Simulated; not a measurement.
# NiO (element-swapped structure): how the settings move a single-point run

Aim: see which settings change the result for NiO (element-swapped structure), by how much, and at what cost.

Computed with an electronic-structure code (reference: DFT PBE+U, plane waves, PAW, scalar-relativistic, collinear spin, unless a step's input says otherwise).

## Step 1: The system as given

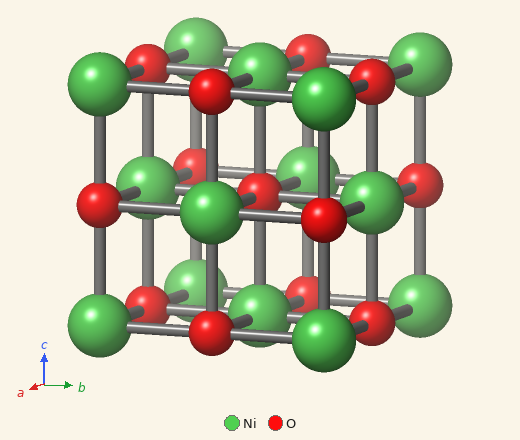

Start, viewed slightly off an axis; nickel green, oxygen red. Atoms on the faces are drawn again on the opposite ones. The cell drawn here is the conventional one.

Coordinates:

```cif
data_structure
_symmetry_space_group_name_H-M 'Fm-3m'
_symmetry_Int_Tables_number 225
_cell_length_a 4.1087
_cell_length_b 4.1087
_cell_length_c 4.1087
_cell_angle_alpha 90.000
_cell_angle_beta 90.000
_cell_angle_gamma 90.000
_cell_volume 69.36
loop_
_atom_site_label
_atom_site_type_symbol
_atom_site_symmetry_multiplicity
_atom_site_Wyckoff_symbol
_atom_site_fract_x
_atom_site_fract_y
_atom_site_fract_z
_atom_site_occupancy
Ni1 Ni 4 a 0.00000 0.00000 0.00000 1
O1 O 4 b 0.00000 0.50000 0.00000 1
```

## Step 2: The reference run

Contents of input.yaml:

```yaml
crystal:
  lattice:
    - [2.05435733, 2.05435733, 0.0]
    - [-2.05435733, 2.05435733, 0.0]
    - [0.0, 0.0, 4.10871467]
  atoms:
    - { symbol: Ni, position: [0.0, 0.0, 0.0], spin: 1.7 }
    - { symbol: Ni, position: [0.5, 0.5, 0.5], spin: 1.7 }
    - { symbol: O, position: [0.0, 0.0, 0.5] }
    - { symbol: O, position: [0.5, 0.5, 0.0] }
kpoints:
  mp_grid: { grid: [6, 6, 5], shift: [0, 0, 0] }
magnetization:
  spin_polarized: true
scf:
  occupations: { method: gaussian, width: 0.0441 }
hamiltonian:
  pseudopotentials: { kind: paw }
  xc: pbe
  hubbard:
    projectors: all-electron-ortho-atomic
    sites: [{ species: Ni, l: d, u_eff: 5.08 }]
basis:
  ecutwfc: 420
output:
  forces: true
  stress: true
  eigenvalues: true
  write_density: true
  write_potential: true
  elf: true
  volumetric_format: npy
```

Command:

```bash
> dft run input.yaml --threads 1 --pin off --max-ram 2560MiB --backend cpu --events-out ev --progress --plain --runs-dir out
```

The log of the run, shortened:

```text
Warning: RAYON_NUM_THREADS=1 ignored (pool sized by the plan → 1); use --threads N
Ni: projections on atomic orbitals take those of the free atom [Ne] 3s2 3p6 3d8 4s2, of charge +0.00 (hamiltonian.pseudopotentials.projection_atoms); the dataset's partial waves leave at most 1.6e-6 of an orbital's norm unspanned inside its sphere
O: projections on atomic orbitals take those of the free atom [He] 2s2 2p4, of charge +0.00 (hamiltonian.pseudopotentials.projection_atoms); the dataset's partial waves leave at most 1.9e-8 of an orbital's norm unspanned inside its sphere
[...]
Pseudopotentials: kind: paw
Pseudopotential: Ni, paw, valence charge 18, recommended cutoff 420 eV (normal), Ni.paw
Pseudopotential: O, paw, valence charge 6, recommended cutoff 420 eV (normal), O.paw
Functional definition: PBE
[...]
Crystal: 4 atoms, lattice volume = 34.681 Å³
Basis set: ecut = 420 eV, 673 PW (Γ), exchange–correlation on 40×40×60 points (8 copies of the dense FFT grid, shifted against one another)
Bands: 31, of which v1, the nominal top of the filled ones, is band 24 counted from 1 (23 counted from 0)
Symmetry: 32 space group operations
Space group: Fm-3m (ITA 225), of the structure as read, at distance tolerance 3.3e-5 Å
Magnetic group: BNS 225.116 (UNI 1618), of the structure as read, at distance tolerance 3.3e-5 Å
k-points: 30 of 180
[...]
Starting moments: Σ|m| = 3.4 μB on 2 of 4 sites
[...]
Starting moments: Σ|m| = 3.4 μB on 2 of 4 sites; this step starts from the density that it was given
[...]
SCF iter   1: F=—  HF=-12809.440350 eV  |F-HF|=—  |Δ(HF+E_count)|=         —  Δρ=2.29e-6 (↑2.14e-6 ↓2.29e-6)  dr2=4.91e-9  dr2_m=3.45e-11  M=4.000 μB ∫|m|=4.015 μB  ethr=1.02e-11  ⟨swp⟩=1.0  Hψ=13758  notcnv=0
[...]
an SCF along what the orbitals of the run's state read of its open shells (or to have them read: on a GPU, or by another smearing), with 24 of the crystal's symmetry operations given up (48 k-points in place of 30), reached no lower state that the run goes on to. This is no proof of a minimum
SCF converged after 15 iterations
Magnetization: 4.0000 μB (26.0000 up, 22.0000 down)
Absolute magnetization: 4.0125 μB (∫|ρ↑−ρ↓|, with the PAW one-centre terms)
Spin contamination: 0.0029 ħ² per cell (⟨S²⟩ above its minimum at these occupations)
Per-site moments (μB) at R_I (Å): [(1.6876637336013967, 0.8474223986250001), (1.6876637336013967, 0.8474223986250001), (0.2363169810656511, 0.8474223986250001), (0.23631698106565086, 0.8474223986250001)]
Free energy (F): -12809.440350 eV
[...]
E sigma→0 (E₀):  -12809.440350 eV
Fermi energy:    15.716748 eV
[...]
--- Forces (eV/Å), atoms counted from 1 ---
  atom   1  Ni     0.00000000    -0.00000000     0.00000000
  atom   2  Ni     0.00000000    -0.00000000     0.00000000
  atom   3  O      0.00000000    -0.00000000     0.00000000
  atom   4  O      0.00000000    -0.00000000     0.00000000
[...]
--- Stress (GPa, compression-positive) ---
       25.354492      -0.000000       0.000000
       -0.000000      25.354492       0.000000
        0.000000       0.000000      25.343463
  P = ⅓ Tr σ = 25.3508 GPa (253.508 kbar)
--- Band table (eV; the first three rows and the last of 60) ---
[...]
Occupation matrices written to <dir>
```

Wall time 6 s (1 thread of Intel Xeon 6975P-C (Granite Rapids), shared host); peak memory 0.57 GiB.

## Step 3: Changing settings: ecutwfc 44.1 Ry

Changes to input.yaml since step 2:

```diff
@@ -23,3 +23,3 @@
 basis:
-  ecutwfc: 420
+  ecutwfc: "44.1 Ry"
 output:
@@ -28,5 +28 @@
   eigenvalues: true
-  write_density: true
-  write_potential: true
-  elf: true
-  volumetric_format: npy
```

Command:

```bash
> dft run input.yaml --threads 1 --pin off --max-ram 2560MiB --backend cpu --events-out ev --progress --plain --runs-dir out
```

The log of the run:

```text
Warning: RAYON_NUM_THREADS=1 ignored (pool sized by the plan → 1); use --threads N
Ni: projections on atomic orbitals take those of the free atom [Ne] 3s2 3p6 3d8 4s2, of charge +0.00 (hamiltonian.pseudopotentials.projection_atoms); the dataset's partial waves leave at most 1.6e-6 of an orbital's norm unspanned inside its sphere
O: projections on atomic orbitals take those of the free atom [He] 2s2 2p4, of charge +0.00 (hamiltonian.pseudopotentials.projection_atoms); the dataset's partial waves leave at most 1.9e-8 of an orbital's norm unspanned inside its sphere
Engine: dft, x86_64-unknown-linux-gnu
[... 4 set-up lines as earlier in the session ...]
  parameter kappa = 0.804
  parameter beta = 0.06672455060314922
  exchange = pbe_x(kappa = kappa, mu = beta*pi^2/3)
  correlation = pbe_c(beta = beta)
Crystal: 4 atoms, lattice volume = 34.681 Å³
Basis set: ecut = 600.0110667240353 eV, 1149 PW (Γ), exchange–correlation on 48×48×72 points (8 copies of the dense FFT grid, shifted against one another)
Bands: 31, of which v1, the nominal top of the filled ones, is band 24 counted from 1 (23 counted from 0)
[... 2 set-up lines as earlier in the session ...]
Magnetic group: BNS 225.116 (UNI 1618), of the structure as read, at distance tolerance 3.3e-5 Å
k-points: 30 of 180
Non-local potential: Ni, projectors of the file, l = 0: 3, l = 1: 2, l = 2: 3, l = 3: 1
Non-local potential: O, projectors of the file, l = 0: 2, l = 1: 2, l = 2: 1
PAW form: soft (Blöchl's): semilocal exchange-correlation on the pseudo side does not see the compensation charge
PAW one-centre angular grid: Ni, 590 points (default); XC on 64 Gauss nodes
PAW one-centre angular grid: O, 110 points (default); XC on 64 Gauss nodes
Initial density: superposition of atomic densities (chi_scale 0.1, normalization cell, long waves kept (reshape's long-wave potential 0.00 eV rms))
Starting moments: Σ|m| = 3.4 μB on 2 of 4 sites
Initial wavefunctions: pseudopotential atomic-orbital guess
Functional: x = pbe(κ = 0.804, μ = 0.2195149727645171), c = pbe(β = 0.06672455060314922)
SCF iter   1: F=—  HF=-12812.570021 eV  |F-HF|=—  |Δ(HF+E_count)|=         —  Δρ=3.72e-1 (↑1.21e-1 ↓3.72e-1)  dr2=5.89e1  dr2_m=6.60e0  M=0.895 μB ∫|m|=0.897 μB  β_m=0.30  ethr=3.10e-3  ⟨swp⟩=4.8  Hψ=7112  notcnv=0
preconditioner: auto → Kerker (q_TF=auto, 2.880 Å⁻¹)  [metal: Δε(μ)=0.065 eV  Ē_g=14.273 eV  σ=0.044 eV  W_gap=0.49  n_scr=14 (ndim 8)  ℏωp=35.7 eV  f_vac=0.000  D(μ)=1.70/eV (n_scr^D=14)]
spin=Collinear: Kerker preconditioning applied to the charge; magnetization (m = ρ↑ − ρ↓) channel mixes plain (no charge-response kernel on spin).
SCF iter   2: F=—  HF=-12806.059895 eV  |F-HF|=—  |Δ(HF+E_count)|=    6.51e0  Δρ=7.18e-2 (↑4.60e-2 ↓7.18e-2)  dr2=8.05e-1  dr2_m=4.29e-1  M=2.901 μB ∫|m|=2.901 μB  β_m=1.00  ethr=3.10e-3  ⟨swp⟩=3.9  Hψ=4775  notcnv=0  defer=131
SCF iter   3: F=—  HF=-12806.663346 eV  |F-HF|=—  |Δ(HF+E_count)|=   6.03e-1  Δρ=4.60e-2 (↑4.07e-2 ↓4.60e-2)  dr2=5.34e-1  dr2_m=1.84e-1  M=3.319 μB ∫|m|=3.330 μB  β_m=1.00  ethr=1.68e-3  ⟨swp⟩=2.8  Hψ=4185  notcnv=0  defer=136
SCF iter   4: F=—  HF=-12807.604845 eV  |F-HF|=—  |Δ(HF+E_count)|=   9.41e-1  Δρ=2.83e-2 (↑2.83e-2 ↓1.67e-2)  dr2=3.05e-1  dr2_m=4.77e-2  M=3.551 μB ∫|m|=3.560 μB  β_m=1.00  ethr=1.11e-3  ⟨swp⟩=3.0  Hψ=4115  notcnv=0  defer=147
SCF iter   5: F=—  HF=-12808.168964 eV  |F-HF|=—  |Δ(HF+E_count)|=   5.64e-1  Δρ=4.45e-2 (↑1.73e-2 ↓4.45e-2)  dr2=3.25e-1  dr2_m=2.69e-1  M=3.989 μB ∫|m|=4.002 μB  β_m=1.00  ethr=6.34e-4  ⟨swp⟩=3.1  Hψ=3546  notcnv=0  defer=143
SCF iter   6: F=—  HF=-12808.570173 eV  |F-HF|=—  |Δ(HF+E_count)|=   4.01e-1  Δρ=1.17e-2 (↑6.71e-3 ↓1.17e-2)  dr2=7.04e-2  dr2_m=2.58e-3  M=4.000 μB ∫|m|=4.015 μB  β_m=1.00  ethr=6.34e-4  ⟨swp⟩=2.2  Hψ=2760  notcnv=0  defer=157
SCF iter   7: F=—  HF=-12808.946921 eV  |F-HF|=—  |Δ(HF+E_count)|=   3.77e-1  Δρ=1.24e-2 (↑1.09e-2 ↓1.24e-2)  dr2=1.16e-1  dr2_m=4.22e-4  M=4.000 μB ∫|m|=4.013 μB  β_m=0.30  ethr=1.47e-4  ⟨swp⟩=3.0  Hψ=3488  notcnv=0  defer=159
Mixer restart at iter 7: flushing history
spin-set hold released at iteration 7 (site moments contracting): the magnetisation degrees of freedom join the quasi-Newton model from the next iteration; the mixer history was flushed
SCF iter   8: F=—  HF=-12809.170556 eV  |F-HF|=—  |Δ(HF+E_count)|=   2.24e-1  Δρ=8.32e-3 (↑8.32e-3 ↓4.49e-3)  dr2=2.11e-2  dr2_m=2.41e-3  M=4.000 μB ∫|m|=4.014 μB  β_m=0.65  ethr=1.47e-4  ⟨swp⟩=2.1  Hψ=2568  notcnv=0  defer=159
SCF iter   9: F=—  HF=-12809.460419 eV  |F-HF|=—  |Δ(HF+E_count)|=   2.90e-1  Δρ=6.77e-3 (↑6.77e-3 ↓2.13e-3)  dr2=7.67e-3  dr2_m=3.20e-3  M=4.000 μB ∫|m|=4.016 μB  β_m=0.67  ethr=4.40e-5  ⟨swp⟩=2.1  Hψ=3409  notcnv=0  defer=159
SCF iter  10: F=—  HF=-12809.464867 eV  |F-HF|=—  |Δ(HF+E_count)|=   4.45e-3  Δρ=5.43e-3 (↑1.44e-3 ↓5.43e-3)  dr2=9.40e-3  dr2_m=1.92e-3  M=4.000 μB ∫|m|=4.016 μB  β_m=0.65  ethr=1.60e-5  ⟨swp⟩=2.4  Hψ=4005  notcnv=0  defer=158
SCF iter  11: F=—  HF=-12809.463395 eV  |F-HF|=—  |Δ(HF+E_count)|=   1.47e-3  Δρ=2.60e-3 (↑2.68e-4 ↓2.60e-3)  dr2=2.43e-3  dr2_m=5.00e-4  M=4.000 μB ∫|m|=4.016 μB  β_m=0.77  ethr=1.60e-5  ⟨swp⟩=2.0  Hψ=2818  notcnv=0  defer=156
SCF iter  12: F=—  HF=-12809.463020 eV  |F-HF|=—  |Δ(HF+E_count)|=   3.76e-4  Δρ=5.74e-4 (↑1.59e-4 ↓5.74e-4)  dr2=1.43e-4  dr2_m=2.72e-5  M=4.000 μB ∫|m|=4.015 μB  β_m=0.86  ethr=5.07e-6  ⟨swp⟩=2.3  Hψ=2228  notcnv=0  defer=156
SCF iter  13: F=—  HF=-12809.463007 eV  |F-HF|=—  |Δ(HF+E_count)|=   1.30e-5  Δρ=9.95e-5 (↑7.87e-5 ↓9.95e-5)  dr2=3.87e-6  dr2_m=1.60e-7  M=4.000 μB ∫|m|=4.015 μB  β_m=0.93  ethr=2.98e-7  ⟨swp⟩=2.0  Hψ=2905  notcnv=0  defer=156
SCF iter  14: F=—  HF=-12809.463007 eV  |F-HF|=—  |Δ(HF+E_count)|=   4.01e-7  Δρ=1.44e-5 (↑9.86e-6 ↓1.44e-5)  dr2=1.48e-7  dr2_m=1.54e-8  M=4.000 μB ∫|m|=4.015 μB  β_m=0.97  ethr=8.06e-9  ⟨swp⟩=2.2  Hψ=2844  notcnv=0  defer=156
SCF iter  15: F=-12809.463007 eV  HF=-12809.463007 eV  |F-HF|=2.23e-9  |Δ(HF+E_count)|=   1.98e-9  Δρ=3.19e-6 (↑2.72e-6 ↓3.19e-6)  dr2=1.05e-8  dr2_m=3.45e-10  M=4.000 μB ∫|m|=4.015 μB  ethr=2.08e-10  ⟨swp⟩=9.8  Hψ=8565  notcnv=0
SCF 1 converged in 15 iterations: F = -12809.463007 eV  dr2 = 1.05e-8
Symmetry: 8 space group operations
k-points: 48 of 180
Initial density: read from a saved state, or passed on in memory by an earlier SCF of this step, an earlier step, the calling program or the single point that the run made first
Starting moments: Σ|m| = 3.4 μB on 2 of 4 sites; this step starts from the density that it was given
Initial wavefunctions: those read from a saved state, or passed on in memory by an earlier step or the calling program
iter 1 solved again at ethr=2.18e-11 eV; its pass at ethr=2.08e-6 eV (dr2=1.05e-8 eV) is discarded
SCF iter   1: F=—  HF=-12809.463007 eV  |F-HF|=—  |Δ(HF+E_count)|=         —  Δρ=3.19e-6 (↑2.72e-6 ↓3.19e-6)  dr2=1.05e-8  dr2_m=3.45e-10  M=4.000 μB ∫|m|=4.015 μB  ethr=2.18e-11  ⟨swp⟩=1.0  Hψ=13917  notcnv=0
preconditioner: auto → none  [insulator: Δε(μ)=1.591 eV  Ē_g=14.365 eV  σ=0.044 eV  W_gap=1.00  n_scr=14 (ndim 8)  ℏωp=35.7 eV  f_vac=0.000  D(μ)=0.00/eV (n_scr^D=0)  ε∞_Penn≈7.2]
an SCF along what the orbitals of the run's state read of its open shells (or to have them read: on a GPU, or by another smearing), with 24 of the crystal's symmetry operations given up (48 k-points in place of 30), reached no lower state that the run goes on to. This is no proof of a minimum
SCF converged after 15 iterations
Magnetization: 4.0000 μB (26.0000 up, 22.0000 down)
Absolute magnetization: 4.0123 μB (∫|ρ↑−ρ↓|, with the PAW one-centre terms)
Spin contamination: 0.0030 ħ² per cell (⟨S²⟩ above its minimum at these occupations)
Per-site moments (μB) at R_I (Å): [(1.6878715953306525, 0.8474223986250001), (1.6878715953306525, 0.8474223986250001), (0.2363299725073684, 0.8474223986250001), (0.23632997250736826, 0.8474223986250001)]
Free energy (F): -12809.463007 eV
Harris-Foulkes:  -12809.463007 eV  (|F-HF|=2.23e-9)
Internal energy: -12809.463007 eV  (E = F + TS)
E sigma→0 (E₀):  -12809.463007 eV
Fermi energy:    15.713543 eV
--- Per-component energies (eV) ---
  E_band       = -659.876303
  E_kinetic    = 904.695641
  E_local      = -7811.271537  (includes V_loc(G=0)·N_el)
  E_nonlocal   = 1383.749363
  E_hartree    = 3215.959321
  E_xc         = -313.578778
  E_vxc        = -402.382612  (∫ρ·V_xc dr)
  E_hubbard    = 1.406308  (on-site DFT+U / exact-exchange correction)
  E_vhub       = -39.251981  (the Hubbard potential's part of the band-sum identity)
  E_paw        = -3580.873138  (= ΣΔE_a)
  E_vpaw       = -1127.343490  (= ΣTr[D̂ρ^β])
  E_aug_tail   = 0.001408  (compensation charges beyond the density's cutoff)
  E_ewald      = -6609.551594
  E_smearing   = -0.000000  (= −TS)
  E_closure    = -0.000000  (closes the sum)
  Σ components = -12809.463007   (vs F -12809.463007, Δ=0.00e0)
--- Forces (eV/Å), atoms counted from 1 ---
  atom   1  Ni     0.00000000    -0.00000000     0.00000000
  atom   2  Ni    -0.00000000    -0.00000000    -0.00000000
  atom   3  O     -0.00000000     0.00000000     0.00000000
  atom   4  O     -0.00000000    -0.00000000     0.00000000
  max |Σ_I F_I| component: 1.61e-29 eV/Å
--- Stress (GPa, compression-positive) ---
       25.301655       0.000000       0.000000
        0.000000      25.301655       0.000000
        0.000000       0.000000      25.291462
  P = ⅓ Tr σ = 25.2983 GPa (252.983 kbar)
--- Band table (eV; the first three rows and the last of 60) ---
  k-point 0 ↑: bands = ["-89.6800", "-89.6761", "-50.0730", "-50.0530", "-50.0530", "-50.0394", "-50.0390", "-50.0390", "-4.9911", "-3.6394", "8.3967", "8.8008", "9.0290", "9.0294", "9.3808", "9.6959", "9.6959", "9.6960", "10.3536", "10.7499", "10.7499", "11.2979", "11.2979", "12.7544", "12.7544", "12.7548", "17.3650", "21.7610", "26.6184", "27.7037", "32.7002"]
  k-point 1 ↑: bands = ["-89.6796", "-89.6764", "-50.0698", "-50.0516", "-50.0516", "-50.0426", "-50.0404", "-50.0404", "-4.8235", "-3.7116", "7.7345", "8.5098", "8.8839", "9.0625", "9.3468", "9.6082", "9.6663", "9.6663", "10.2981", "10.2981", "11.1352", "11.8302", "11.8302", "12.6340", "12.7912", "12.7912", "18.3635", "22.0592", "26.5662", "27.9067", "31.4369"]
  k-point 2 ↑: bands = ["-89.6785", "-89.6774", "-50.0615", "-50.0511", "-50.0482", "-50.0482", "-50.0439", "-50.0439", "-4.4080", "-3.9711", "7.2384", "7.6056", "9.1039", "9.1496", "9.2582", "9.3805", "9.6719", "9.6719", "9.8635", "9.8635", "12.0193", "12.4372", "12.4372", "12.4387", "12.7568", "12.7568", "20.3666", "21.9526", "27.5018", "28.5439", "29.6906"]
  k-point 29 ↓: bands = ["-87.4637", "-87.4637", "-47.9106", "-47.9106", "-47.9037", "-47.9037", "-47.8959", "-47.8959", "-2.6850", "-2.6850", "8.7378", "8.7378", "8.9861", "8.9861", "10.5942", "10.5942", "11.8287", "11.8287", "12.2081", "12.2081", "12.2217", "12.2217", "17.3717", "17.3717", "17.9032", "17.9032", "24.6099", "24.6099", "26.7942", "26.7942", "26.9780"]
Occupation matrices written to <dir>
```

Wall time 8.5 s (1 thread of Intel Xeon 6975P-C (Granite Rapids), shared host); peak memory 0.68 GiB.

Changing the cutoff moves the energy by -5.7 meV/atom. More plane waves (600.011 against 420 eV) lower the energy, so the reference carries about that much basis error.

## Step 4: Changing settings: mixing.algorithm broyden, mixing.beta 0.7

Changes to input.yaml since step 2:

```diff
@@ -16,2 +16,3 @@
   occupations: { method: gaussian, width: 0.0441 }
+  mixing: { algorithm: broyden, beta: 0.7 }
 hamiltonian:
@@ -28,5 +29 @@
   eigenvalues: true
-  write_density: true
-  write_potential: true
-  elf: true
-  volumetric_format: npy
```

Command:

```bash
> dft run input.yaml --threads 1 --pin off --max-ram 2560MiB --backend cpu --events-out ev --progress --plain --runs-dir out
```

The log of the run, shortened:

```text
Warning: RAYON_NUM_THREADS=1 ignored (pool sized by the plan → 1); use --threads N
Ni: projections on atomic orbitals take those of the free atom [Ne] 3s2 3p6 3d8 4s2, of charge +0.00 (hamiltonian.pseudopotentials.projection_atoms); the dataset's partial waves leave at most 1.6e-6 of an orbital's norm unspanned inside its sphere
O: projections on atomic orbitals take those of the free atom [He] 2s2 2p4, of charge +0.00 (hamiltonian.pseudopotentials.projection_atoms); the dataset's partial waves leave at most 1.9e-8 of an orbital's norm unspanned inside its sphere
[...]
[... 4 set-up lines as earlier in the session ...]
[...]
Crystal: 4 atoms, lattice volume = 34.681 Å³
[...]
Absolute magnetization: 4.0125 μB (∫|ρ↑−ρ↓|, with the PAW one-centre terms)
Spin contamination: 0.0029 ħ² per cell (⟨S²⟩ above its minimum at these occupations)
Per-site moments (μB) at R_I (Å): [(1.6876639410425796, 0.8474223986250001), (1.6876639410425787, 0.8474223986250001), (0.23632009241398957, 0.8474223986250001), (0.23632009241398824, 0.8474223986250001)]
Free energy (F): -12809.440350 eV
[...]
E sigma→0 (E₀):  -12809.440350 eV
Fermi energy:    15.716736 eV
[...]
--- Forces (eV/Å), atoms counted from 1 ---
  atom   1  Ni     0.00000000     0.00000000     0.00000000
  atom   2  Ni     0.00000000     0.00000000    -0.00000000
  atom   3  O      0.00000000     0.00000000    -0.00000000
  atom   4  O      0.00000000     0.00000000     0.00000000
[...]
--- Stress (GPa, compression-positive) ---
       25.354755       0.000000       0.000000
       -0.000000      25.354755       0.000000
        0.000000       0.000000      25.343733
  P = ⅓ Tr σ = 25.3511 GPa (253.511 kbar)
--- Band table (eV; the first three rows and the last of 60) ---
[...]
Occupation matrices written to <dir>
```

It took 6.3 s on 1 thread of Intel Xeon 6975P-C (Granite Rapids), shared host; peak memory 0.57 GiB.

Same state: the changed mixing leaves the energy within 0.5 meV/atom.

(Part 1 of 2 ends here.)
